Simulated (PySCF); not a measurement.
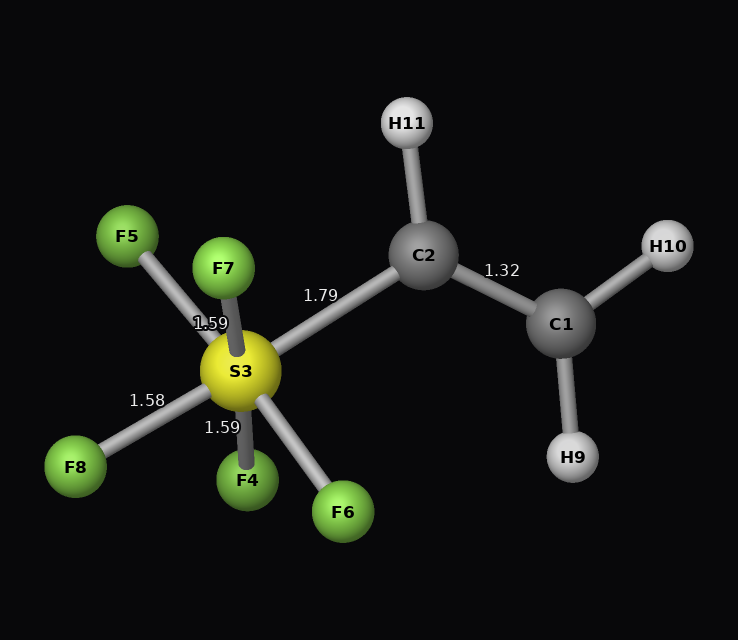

The numbers beside the sticks are distances in Å. Sticks don't show bond order. The computed structure is the end point of a PBE0-D3(BJ)/def2-TZVP optimisation. No frequency run is at hand to confirm it as a minimum.

**Which of the marked bonds are single, double, triple or aromatic?**

C1–C2 double; C2–S3 single; S3–F4 single; S3–F7 single; S3–F8 single.

**Write the SMILES.**

C=CS(F)(F)(F)(F)F

Time and hardware: the PBE0-D3(BJ)/def2-TZVP geometry optimisation behind this (11 atoms in its input) took 15 min of wall time on 2 threads of Intel Xeon at 2.5 GHz, with a peak memory of 1.5 GiB. The host was shared with other jobs.
